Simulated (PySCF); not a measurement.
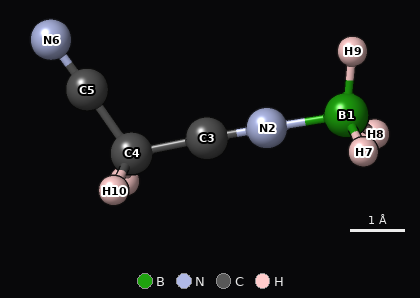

The structure (ball-and-stick view, seen at a tilt; atoms are numbered from 1 in the order of the input).

# Spin–spin coupling calculation, with input and output: C3H5BN2

The run: spin–spin coupling calculation of C3H5BN2, SMILES [BH3-][N+]#CCC#N. Method and program: CAM-B3LYP/pcJ-1 indirect spin-spin coupling, non-relativistic, gas phase (PySCF 2.14.0).

The geometry comes from this level: PBE0-D3(BJ)/def2-SVP. Figures and captions count atoms from 1; the log counts them from 0 in places.

### Output
```
coarse grid: 9568 points
cycle   1  E = -251.2914247791  dE =  8.626e-01  |g| = 7.245e-01  |ddm| = 2.802e+00
cycle   2  E = -250.9775942201  dE =  3.138e-01  |g| = 1.466e+00  |ddm| = 1.425e+00
cycle   3  E = -251.4396546565  dE = -4.621e-01  |g| = 8.145e-02  |ddm| = 8.754e-01
cycle   4  E = -251.4411528952  dE = -1.498e-03  |g| = 5.046e-02  |ddm| = 1.013e-01
cycle   5  E = -251.4416394148  dE = -4.865e-04  |g| = 1.345e-02  |ddm| = 3.326e-02
cycle   6  E = -251.4416679714  dE = -2.856e-05  |g| = 7.188e-03  |ddm| = 1.169e-02
cycle   7  E = -251.4416788570  dE = -1.089e-05  |g| = 1.002e-03  |ddm| = 4.788e-03
cycle   8  E = -251.4416791068  dE = -2.498e-07  |g| = 2.182e-04  |ddm| = 1.241e-03
final grid: 93680 points
cycle   9  E = -251.4885418937  dE = -7.649e-05  |g| = 3.007e-03  |ddm| = 1.142e-02
cycle  10  E = -251.4885425297  dE = -6.361e-07  |g| = 1.729e-03  |ddm| = 2.760e-03
cycle  11  E = -251.4885431064  dE = -5.767e-07  |g| = 7.594e-04  |ddm| = 1.387e-03
cycle  12  E = -251.4885431878  dE = -8.138e-08  |g| = 4.631e-04  |ddm| = 6.172e-04
cycle  13  E = -251.4885432286  dE = -4.081e-08  |g| = 3.957e-05  |ddm| = 2.588e-04
cycle  14  E = -251.4885432287  dE = -1.411e-10  |g| = 3.319e-05  |ddm| = 3.789e-05
cycle  15  E = -251.4885432289  dE = -2.182e-10  |g| = 7.074e-06  |ddm| = 1.914e-05
```

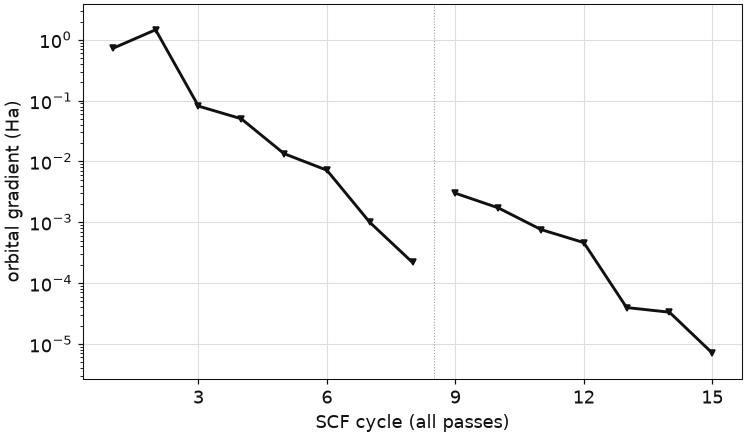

Convergence of the self-consistent field: orbital gradient against the SCF cycle. The dotted line marks the change from a coarse to the final integration grid. The first 8 cycles use a coarse grid, the final grid takes over at cycle 9, and the field converges after 15 cycles in all.

```
converged SCF energy = -251.4885432289

Indirect spin-spin couplings (Hz)
  i      j    bonds     total        FC       PSO       DSO        SD
  0 B    1 N    1     -7.529    -8.578     1.183    -0.090    -0.045
  0 B    2 C    2      1.305     1.113     0.231    -0.235     0.196
  0 B    3 C    3      0.613     0.616     0.067    -0.093     0.023
  0 B    4 C    4     -1.001    -1.008     0.047    -0.042     0.002
  0 B    6 H    1    112.497   112.152    -0.321     0.606     0.060
  0 B    7 H    1    112.595   112.251    -0.322     0.606     0.060
  0 B    8 H    1    113.462   113.123    -0.331     0.606     0.064
  0 B    9 H    4     -1.413    -1.416     0.300    -0.312     0.015
  0 B   10 H    4     -1.414    -1.417     0.300    -0.312     0.015
  1 N    2 C    1    -57.226   -44.992    -3.888    -0.033    -8.313
  1 N    3 C    2     -0.752    -0.985     0.265     0.060    -0.090
  1 N    4 C    3     -1.517    -1.469    -0.061     0.020    -0.007
  1 N    6 H    2      2.481     2.463     0.131    -0.028    -0.085
  1 N    7 H    2      2.480     2.461     0.132    -0.028    -0.085
  1 N    8 H    2      2.804     2.798     0.125    -0.028    -0.090
  1 N    9 H    3     -2.442    -2.273    -0.386     0.179     0.038
  1 N   10 H    3     -2.443    -2.275    -0.385     0.179     0.038
  2 C    3 C    1     84.492    85.829    -1.578     0.240         -
  2 C    4 C    2     -7.518    -7.492    -0.087     0.061         -
  2 C    5 N    3     -1.010    -0.960    -0.070     0.025    -0.005
  2 C    6 H    3      9.257     9.062     0.596    -0.401         -
  2 C    7 H    3      9.221     9.026     0.595    -0.401         -
  2 C    8 H    3      9.448     9.239     0.612    -0.403         -
  2 C    9 H    2    -14.415   -14.352    -0.014    -0.048         -
  2 C   10 H    2    -14.396   -14.333    -0.014    -0.048         -
  3 C    4 C    1     76.486    77.525    -1.269     0.230         -
  3 C    5 N    2      2.835     2.534     0.327     0.069    -0.095
  3 C    6 H    4     -3.225    -3.207     0.165    -0.183         -
  3 C    7 H    4     -3.225    -3.207     0.166    -0.184         -
  3 C    8 H    4     -2.876    -2.854     0.175    -0.197         -
  3 C    9 H    1    146.143   144.807     0.575     0.761         -
  3 C   10 H    1    146.165   144.829     0.575     0.761         -
  4 C    5 N    1    -19.934   -10.842    -1.431     0.001    -7.662
  4 C    6 H    5      3.089     3.087     0.116    -0.114         -
  4 C    7 H    5      2.248     2.246     0.110    -0.108         -
  4 C    8 H    5      8.643     8.646     0.032    -0.035         -
  4 C    9 H    2    -13.500   -13.535     0.115    -0.079         -
  4 C   10 H    2    -13.505   -13.540     0.115    -0.079         -
  5 N    9 H    3     -1.513    -1.326    -0.432     0.210     0.035
  5 N   10 H    3     -1.513    -1.326    -0.432     0.209     0.035
  6 H    7 H    2    -19.954   -19.920     1.467    -1.502         -
  6 H    8 H    2    -21.767   -21.731     1.458    -1.493         -
  6 H    9 H    5     11.410    11.477     0.317    -0.384         -
  6 H   10 H    5      2.917     2.992     0.722    -0.797         -
  7 H    8 H    2    -21.580   -21.545     1.459    -1.494         -
  7 H    9 H    5      4.029     4.105     0.755    -0.831         -
  7 H   10 H    5     11.379    11.446     0.320    -0.387         -
  8 H    9 H    5      3.185     3.264     0.764    -0.843         -
  8 H   10 H    5      4.346     4.426     0.793    -0.873         -
  9 H   10 H    2    -24.155   -24.183     2.347    -2.318         -
```

This output came from the following input.

### Input file
```
{"job": {"kind": "j", "xc": "CAM-B3LYP", "basis": "pcJ-1"}, "charge": 0, "multiplicity": 1}
B      2.386344    -0.129988     0.168160
N      0.866874    -0.171578     0.041878
C     -0.278601    -0.212342    -0.051388
C     -1.729066    -0.305111    -0.157504
C     -2.354013     0.944159    -0.588146
N     -2.867825     1.921322    -0.927437
H      2.627542    -0.468499     1.318298
H      2.805130    -0.920960    -0.665206
H      2.704350     1.026430    -0.066845
H     -2.140084    -0.602349     0.822783
H     -1.984084    -1.107886    -0.870778
```

The first line tells a small driver script what to run in PySCF; the rest is the geometry in Å.

Launched with:
```bash
OMP_NUM_THREADS=1 python <driver script> task.json out
```

### Summary

```json
{"quantity": "outcome", "value": "converged"}
{"quantity": "total energy", "value": "−251.488543 hartree"}
{"quantity": "HOMO", "value": "−9.49 eV"}
{"quantity": "LUMO", "value": "−0.37 eV"}
{"quantity": "dipole moment", "value": "6.20 D"}
{"quantity": "hardware", "value": "1 CPU thread, shared host"}
{"quantity": "wall time", "value": "45 s"}
{"quantity": "peak memory", "value": "0.96 GiB"}
```

Hardware: one thread of Arm Neoverse V2. The machine was shared with other jobs.
